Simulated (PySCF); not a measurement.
## Geometry relaxation, with input and output: C12H16Ta (part 2 of 2)

Continued. System: C12H16Ta, multiplicity 2. Method: PBE0-D3(BJ)/def2-SVP geometry optimisation, gas phase (PySCF 2.14.0). It belongs to a series of runs on one base structure; here: ligand (both): Cl to Me.

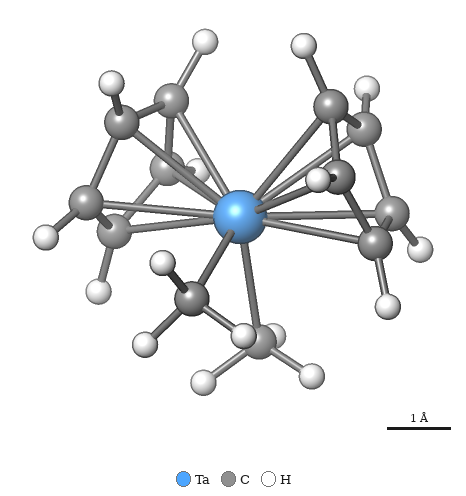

*The geometry at step 10 of the log (ball-and-stick view, seen at a tilt).*

Trajectory as extended XYZ, continued:
```
29
Properties=species:S:1:pos:R:3:forces:R:3 step=6 energy=-14233.34370
Ta   -0.0196   -0.0390   -0.0055    0.1794   0.2339   0.0269
C    -1.8326   -0.1208    1.5128   -0.0343   0.0045  -0.0091
C    -1.1661    1.1119    1.7663    0.0278  -0.0170   0.0081
C     0.1110    0.8040    2.3010   -0.0522  -0.0300  -0.0247
C     0.2412   -0.6006    2.3604   -0.0112  -0.0186  -0.0089
C    -0.9603   -1.1845    1.8745   -0.0184  -0.0608  -0.0135
H    -2.8447   -0.2310    1.1275   -0.0065   0.0049   0.0068
H    -1.5675    2.1097    1.5957    0.0086   0.0048   0.0124
H     0.8708    1.5271    2.5850    0.0022   0.0055   0.0137
H     1.1170   -1.1468    2.7021    0.0021   0.0113   0.0056
H    -1.1776   -2.2496    1.8143   -0.0010  -0.0004   0.0031
C     0.2994    0.0361   -2.3866   -0.0415   0.0237  -0.0020
C    -0.4953    1.1693   -2.0554    0.0006  -0.0345  -0.0108
C    -1.7357    0.6950   -1.5736   -0.0250  -0.0552   0.0043
C    -1.7152   -0.7257   -1.6140   -0.0025   0.0050   0.0168
C    -0.4620   -1.1341   -2.1243   -0.0049  -0.0720  -0.0019
H     1.3188    0.0603   -2.7646    0.0007   0.0043  -0.0042
H    -0.1957    2.2119   -2.1389    0.0073  -0.0036  -0.0084
H    -2.5573    1.3107   -1.2110   -0.0103   0.0123  -0.0045
H    -2.5180   -1.3896   -1.2960   -0.0109   0.0098   0.0031
H    -0.1321   -2.1607   -2.2713   -0.0044   0.0055  -0.0055
C     1.6539    1.4613   -0.0103    0.0133  -0.0086  -0.0060
H     2.1875    1.4383   -0.9741    0.0036  -0.0057   0.0029
H     2.4057    1.2340    0.7626    0.0055  -0.0007   0.0043
H     1.3173    2.5014    0.1509   -0.0109  -0.0064  -0.0004
C     1.6919   -1.4885   -0.0155    0.0060  -0.0289  -0.0061
H     2.1916   -1.4955   -0.9979   -0.0039   0.0067  -0.0076
H     1.3845   -2.5286    0.1985   -0.0072   0.0077   0.0022
H     2.4695   -1.2183    0.7179   -0.0120   0.0023   0.0035
29
Properties=species:S:1:pos:R:3:forces:R:3 step=7 energy=-14233.34504
Ta   -0.0176   -0.0346   -0.0048    0.1559   0.2228  -0.0040
C    -1.8281   -0.1227    1.5177   -0.0319   0.0061  -0.0027
C    -1.1628    1.1102    1.7736    0.0019  -0.0072   0.0033
C     0.1160    0.8030    2.3019   -0.0149  -0.0444  -0.0116
C     0.2488   -0.6018    2.3564    0.0073  -0.0001   0.0077
C    -0.9524   -1.1867    1.8715   -0.0336  -0.0504  -0.0028
H    -2.8429   -0.2306    1.1382    0.0057  -0.0052   0.0018
H    -1.5695    2.1073    1.6113    0.0178   0.0054   0.0039
H     0.8787    1.5241    2.5840   -0.0120   0.0120   0.0177
H     1.1275   -1.1439    2.6973   -0.0016  -0.0058  -0.0068
H    -1.1683   -2.2518    1.8077   -0.0003  -0.0018   0.0052
C     0.2887    0.0379   -2.3873   -0.0229   0.0109  -0.0037
C    -0.5064    1.1697   -2.0539   -0.0086  -0.0288  -0.0110
C    -1.7429    0.6929   -1.5645   -0.0267  -0.0255   0.0013
C    -1.7204   -0.7278   -1.6042   -0.0097   0.0164   0.0193
C    -0.4689   -1.1338   -2.1202   -0.0031  -0.0648   0.0002
H     1.3074    0.0629   -2.7672   -0.0025   0.0066  -0.0131
H    -0.2120    2.2132   -2.1444    0.0151  -0.0046   0.0020
H    -2.5624    1.3101   -1.1985   -0.0109  -0.0062  -0.0083
H    -2.5216   -1.3911   -1.2813   -0.0047   0.0012   0.0025
H    -0.1365   -2.1595   -2.2675   -0.0058   0.0005  -0.0049
C     1.6592    1.4627   -0.0155    0.0036   0.0044   0.0042
H     2.1891    1.4385   -0.9812    0.0101  -0.0140   0.0027
H     2.4124    1.2348    0.7562    0.0052  -0.0041  -0.0056
H     1.3275    2.5047    0.1452   -0.0197  -0.0127   0.0024
C     1.6910   -1.4868   -0.0253    0.0401  -0.0487  -0.0017
H     2.1895   -1.4950   -1.0089   -0.0178   0.0142   0.0013
H     1.3845   -2.5274    0.1887   -0.0144   0.0154  -0.0002
H     2.4730   -1.2208    0.7056   -0.0216   0.0084   0.0008
29
Properties=species:S:1:pos:R:3:forces:R:3 step=8 energy=-14233.34643
Ta   -0.0132   -0.0268   -0.0041    0.0883   0.1680  -0.0419
C    -1.8190   -0.1257    1.5267   -0.0067   0.0054   0.0122
C    -1.1550    1.1076    1.7858   -0.0179  -0.0121   0.0074
C     0.1270    0.8003    2.3047    0.0221  -0.0473  -0.0031
C     0.2643   -0.6046    2.3504   -0.0034   0.0140   0.0219
C    -0.9383   -1.1905    1.8685   -0.0335  -0.0145   0.0074
H    -2.8374   -0.2311    1.1560    0.0159  -0.0156  -0.0067
H    -1.5681    2.1040    1.6361    0.0263   0.0056  -0.0065
H     0.8918    1.5197    2.5863   -0.0251   0.0168   0.0160
H     1.1473   -1.1419    2.6872   -0.0073  -0.0247  -0.0186
H    -1.1523   -2.2556    1.7999    0.0004  -0.0041   0.0047
C     0.2702    0.0415   -2.3901   -0.0027  -0.0301   0.0008
C    -0.5249    1.1707   -2.0517   -0.0364  -0.0168  -0.0093
C    -1.7558    0.6900   -1.5500   -0.0085   0.0182  -0.0009
C    -1.7290   -0.7302   -1.5877   -0.0167   0.0156   0.0113
C    -0.4810   -1.1333   -2.1144    0.0038  -0.0265   0.0064
H     1.2863    0.0683   -2.7769   -0.0069   0.0087  -0.0197
H    -0.2376    2.2153   -2.1517    0.0211  -0.0053   0.0131
H    -2.5733    1.3077   -1.1795   -0.0089  -0.0242  -0.0084
H    -2.5269   -1.3932   -1.2563    0.0037  -0.0095   0.0013
H    -0.1457   -2.1576   -2.2632   -0.0068  -0.0043  -0.0023
C     1.6661    1.4639   -0.0242    0.0054   0.0227   0.0134
H     2.1908    1.4376   -0.9927    0.0122  -0.0151   0.0032
H     2.4225    1.2350    0.7445    0.0021  -0.0026  -0.0131
H     1.3377    2.5069    0.1371   -0.0168  -0.0118   0.0028
C     1.6906   -1.4836   -0.0413    0.0551  -0.0515   0.0060
H     2.1837   -1.4912   -1.0279   -0.0229   0.0158   0.0093
H     1.3822   -2.5237    0.1729   -0.0150   0.0159  -0.0044
H     2.4775   -1.2220    0.6861   -0.0209   0.0096  -0.0023
29
Properties=species:S:1:pos:R:3:forces:R:3 step=9 energy=-14233.34729
Ta   -0.0087   -0.0185   -0.0040    0.0344   0.1031  -0.0608
C    -1.8078   -0.1290    1.5373    0.0121   0.0075   0.0189
C    -1.1442    1.1042    1.7989   -0.0426  -0.0144   0.0086
C     0.1406    0.7964    2.3085    0.0550  -0.0386   0.0032
C     0.2818   -0.6082    2.3447   -0.0187   0.0051   0.0293
C    -0.9231   -1.1945    1.8673   -0.0145   0.0164   0.0106
H    -2.8289   -0.2336    1.1742    0.0159  -0.0171  -0.0132
H    -1.5610    2.1007    1.6606    0.0257   0.0064  -0.0134
H     0.9052    1.5156    2.5917   -0.0253   0.0153   0.0087
H     1.1685   -1.1437    2.6745   -0.0095  -0.0328  -0.0209
H    -1.1356   -2.2597    1.7944    0.0018  -0.0013   0.0020
C     0.2494    0.0450   -2.3944    0.0110  -0.0621   0.0118
C    -0.5450    1.1718   -2.0492   -0.0629  -0.0077  -0.0077
C    -1.7701    0.6874   -1.5350    0.0165   0.0449  -0.0008
C    -1.7388   -0.7323   -1.5704   -0.0193   0.0083   0.0004
C    -0.4950   -1.1326   -2.1088    0.0124   0.0088   0.0094
H     1.2614    0.0743   -2.7919   -0.0088   0.0090  -0.0185
H    -0.2629    2.2172   -2.1564    0.0207  -0.0041   0.0172
H    -2.5869    1.3034   -1.1600   -0.0059  -0.0272  -0.0031
H    -2.5324   -1.3961   -1.2299    0.0106  -0.0136  -0.0006
H    -0.1577   -2.1558   -2.2599   -0.0065  -0.0057   0.0006
C     1.6735    1.4669   -0.0333   -0.0044   0.0189   0.0142
H     2.1931    1.4385   -1.0047    0.0069  -0.0094   0.0011
H     2.4341    1.2375    0.7311   -0.0018  -0.0005  -0.0098
H     1.3453    2.5097    0.1293   -0.0063  -0.0047   0.0004
C     1.6906   -1.4805   -0.0579    0.0347  -0.0269   0.0139
H     2.1755   -1.4853   -1.0482   -0.0139   0.0095   0.0094
H     1.3783   -2.5191    0.1564   -0.0080   0.0074  -0.0079
H     2.4814   -1.2218    0.6658   -0.0092   0.0053  -0.0033
29
Properties=species:S:1:pos:R:3:forces:R:3 step=10 energy=-14233.34770
Ta   -0.0050   -0.0112   -0.0044   -0.0049   0.0333  -0.0533
C    -1.7963   -0.1319    1.5471    0.0198   0.0125   0.0188
C    -1.1324    1.1009    1.8104   -0.0355  -0.0181   0.0147
C     0.1554    0.7917    2.3121    0.0526  -0.0232   0.0004
C     0.2986   -0.6128    2.3406   -0.0323  -0.0011   0.0266
C    -0.9090   -1.1978    1.8674    0.0053   0.0247   0.0061
H    -2.8187   -0.2371    1.1883    0.0092  -0.0110  -0.0131
H    -1.5496    2.0981    1.6795    0.0187   0.0058  -0.0135
H     0.9182    1.5119    2.5977   -0.0149   0.0093  -0.0003
H     1.1874   -1.1503    2.6612   -0.0093  -0.0266  -0.0143
H    -1.1206   -2.2629    1.7911    0.0010  -0.0006  -0.0021
C     0.2298    0.0478   -2.3986    0.0170  -0.0592   0.0209
C    -0.5636    1.1731   -2.0462   -0.0652  -0.0035  -0.0102
C    -1.7834    0.6860   -1.5208    0.0291   0.0398  -0.0010
C    -1.7483   -0.7335   -1.5548   -0.0179   0.0017  -0.0069
C    -0.5086   -1.1316   -2.1039    0.0136   0.0235   0.0076
H     1.2368    0.0796   -2.8085   -0.0068   0.0077  -0.0112
H    -0.2839    2.2188   -2.1569    0.0149  -0.0023   0.0136
H    -2.6003    1.2986   -1.1410   -0.0023  -0.0168   0.0035
H    -2.5368   -1.3992   -1.2063    0.0107  -0.0118  -0.0009
H    -0.1706   -2.1542   -2.2576   -0.0051  -0.0045   0.0024
C     1.6781    1.4707   -0.0418   -0.0091   0.0124   0.0084
H     2.1931    1.4404   -1.0157    0.0002  -0.0004  -0.0006
H     2.4428    1.2409    0.7181   -0.0034   0.0022  -0.0024
H     1.3486    2.5126    0.1226    0.0059   0.0037  -0.0030
C     1.6912   -1.4775   -0.0723    0.0011   0.0068   0.0183
H     2.1675   -1.4783   -1.0662    0.0014   0.0004   0.0035
H     1.3749   -2.5145    0.1416    0.0015  -0.0033  -0.0090
H     2.4850   -1.2203    0.6480    0.0045  -0.0014  -0.0028
29
Properties=species:S:1:pos:R:3:forces:R:3 step=11 energy=-14233.34777
Ta   -0.0031   -0.0070   -0.0050   -0.0107  -0.0082  -0.0281
C    -1.7877   -0.1336    1.5540    0.0110   0.0152   0.0099
C    -1.1227    1.0981    1.8181   -0.0193  -0.0113   0.0138
C     0.1673    0.7872    2.3144    0.0333  -0.0108  -0.0015
C     0.3098   -0.6173    2.3387   -0.0256  -0.0090   0.0167
C    -0.8997   -1.2000    1.8684    0.0131   0.0132  -0.0007
H    -2.8102   -0.2400    1.1963    0.0007  -0.0011  -0.0076
H    -1.5376    2.0966    1.6897    0.0090   0.0040  -0.0087
H     0.9283    1.5087    2.6013   -0.0013   0.0014  -0.0053
H     1.1988   -1.1591    2.6515   -0.0049  -0.0130  -0.0041
H    -1.1111   -2.2651    1.7896   -0.0005   0.0017  -0.0040
C     0.2160    0.0492   -2.4009    0.0150  -0.0306   0.0215
C    -0.5768    1.1741   -2.0435   -0.0439  -0.0037  -0.0129
C    -1.7925    0.6856   -1.5103    0.0207   0.0154  -0.0008
C    -1.7556   -0.7339   -1.5445   -0.0105  -0.0004  -0.0068
C    -0.5188   -1.1306   -2.1006    0.0094   0.0138   0.0031
H     1.2189    0.0831   -2.8207   -0.0031   0.0052  -0.0028
H    -0.2968    2.2197   -2.1542    0.0069  -0.0008   0.0063
H    -2.6096    1.2948   -1.1261    0.0005  -0.0019   0.0066
H    -2.5398   -1.4019   -1.1907    0.0062  -0.0053  -0.0004
H    -0.1813   -2.1532   -2.2560   -0.0030  -0.0016   0.0025
C     1.6794    1.4749   -0.0482   -0.0152   0.0042   0.0010
H     2.1909    1.4438   -1.0240   -0.0036   0.0044  -0.0016
H     2.4474    1.2452    0.7083   -0.0025   0.0022   0.0036
H     1.3496    2.5164    0.1175    0.0098   0.0068  -0.0044
C     1.6921   -1.4750   -0.0817   -0.0193   0.0281   0.0154
H     2.1627   -1.4727   -1.0779    0.0109  -0.0044  -0.0026
H     1.3744   -2.5115    0.1311    0.0065  -0.0086  -0.0073
H     2.4883   -1.2187    0.6359    0.0105  -0.0049  -0.0008
29
Properties=species:S:1:pos:R:3:forces:R:3 step=12 energy=-14233.34791
Ta   -0.0033   -0.0069   -0.0054   -0.0027  -0.0118  -0.0097
C    -1.7852   -0.1337    1.5560    0.0014   0.0122   0.0031
C    -1.1191    1.0972    1.8200   -0.0007  -0.0042   0.0116
C     0.1717    0.7849    2.3146    0.0136  -0.0063  -0.0025
C     0.3123   -0.6197    2.3391   -0.0153  -0.0085   0.0072
C    -0.8977   -1.2006    1.8692    0.0072  -0.0001  -0.0034
H    -2.8073   -0.2402    1.1974   -0.0021   0.0034  -0.0025
H    -1.5318    2.0965    1.6904    0.0050   0.0024  -0.0039
H     0.9327    1.5067    2.6008    0.0041  -0.0015  -0.0040
H     1.2005   -1.1645    2.6492   -0.0023  -0.0044   0.0004
H    -1.1095   -2.2655    1.7894   -0.0022   0.0011  -0.0033
C     0.2124    0.0493   -2.4008    0.0099  -0.0072   0.0150
C    -0.5804    1.1744   -2.0424   -0.0207  -0.0046  -0.0131
C    -1.7948    0.6861   -1.5072    0.0048  -0.0030  -0.0010
C    -1.7582   -0.7336   -1.5422   -0.0046   0.0005  -0.0024
C    -0.5220   -1.1301   -2.0997    0.0039  -0.0007   0.0011
H     1.2141    0.0838   -2.8232   -0.0008   0.0036   0.0000
H    -0.2992    2.2198   -2.1514    0.0030  -0.0003   0.0021
H    -2.6116    1.2941   -1.1206    0.0011   0.0041   0.0049
H    -2.5408   -1.4028   -1.1873    0.0018  -0.0009   0.0004
H    -0.1853   -2.1530   -2.2557   -0.0017   0.0001   0.0015
C     1.6777    1.4768   -0.0504   -0.0135   0.0056  -0.0020
H     2.1878    1.4460   -1.0269   -0.0024   0.0033  -0.0008
H     2.4467    1.2474    0.7051   -0.0004   0.0011   0.0033
H     1.3487    2.5185    0.1157    0.0059   0.0043  -0.0032
C     1.6928   -1.4737   -0.0837   -0.0133   0.0246   0.0090
H     2.1627   -1.4707   -1.0803    0.0092  -0.0027  -0.0032
H     1.3766   -2.5110    0.1282    0.0048  -0.0062  -0.0049
H     2.4901   -1.2176    0.6328    0.0067  -0.0040   0.0003
29
Properties=species:S:1:pos:R:3:forces:R:3 step=13 energy=-14233.34800
Ta   -0.0037   -0.0071   -0.0056    0.0035  -0.0074   0.0024
C    -1.7829   -0.1337    1.5583   -0.0042   0.0074  -0.0017
C    -1.1154    1.0962    1.8223    0.0100   0.0026   0.0065
C     0.1763    0.7824    2.3146    0.0019  -0.0051  -0.0005
C     0.3148   -0.6224    2.3392   -0.0059  -0.0078  -0.0012
C    -0.8959   -1.2016    1.8696    0.0002  -0.0061  -0.0029
H    -2.8050   -0.2395    1.1996   -0.0021   0.0056   0.0015
H    -1.5261    2.0962    1.6920    0.0027   0.0012  -0.0002
H     0.9382    1.5037    2.5993    0.0056  -0.0034  -0.0013
H     1.2024   -1.1694    2.6473   -0.0008   0.0001   0.0017
H    -1.1086   -2.2662    1.7889   -0.0035   0.0011  -0.0017
C     0.2088    0.0495   -2.4002    0.0066   0.0056   0.0053
C    -0.5840    1.1746   -2.0413   -0.0062  -0.0061  -0.0086
C    -1.7972    0.6863   -1.5040   -0.0072  -0.0105  -0.0019
C    -1.7609   -0.7335   -1.5399    0.0003   0.0025   0.0022
C    -0.5253   -1.1298   -2.0989    0.0013  -0.0102   0.0001
H     1.2097    0.0845   -2.8244    0.0004   0.0018   0.0007
H    -0.3020    2.2199   -2.1493    0.0005  -0.0002  -0.0001
H    -2.6132    1.2939   -1.1151    0.0015   0.0055   0.0019
H    -2.5423   -1.4034   -1.1839   -0.0017   0.0015   0.0011
H    -0.1892   -2.1528   -2.2553   -0.0003   0.0006   0.0004
C     1.6757    1.4787   -0.0529   -0.0111   0.0090  -0.0024
H     2.1841    1.4484   -1.0303    0.0000   0.0004   0.0000
H     2.4459    1.2498    0.7016    0.0010  -0.0002   0.0008
H     1.3478    2.5209    0.1134    0.0001   0.0002  -0.0011
C     1.6935   -1.4722   -0.0859    0.0024   0.0138   0.0023
H     2.1633   -1.4687   -1.0828    0.0036   0.0010  -0.0014
H     1.3798   -2.5105    0.1250    0.0009  -0.0014  -0.0028
H     2.4922   -1.2166    0.6295    0.0004  -0.0015   0.0008
```

Results in brief:

| quantity | value |
| --- | --- |
| outcome | converged |
| total energy | −523.065896 hartree |
| ⟨S²⟩ | 0.755 |
| dipole moment | 2.46 D |
| point group | C1 |
| hardware | 1 CPU thread, shared host |
| wall time | 63 min |
| peak memory | 2.1 GiB |

Hardware used: one thread of Arm Neoverse N1. The machine was shared with other jobs.
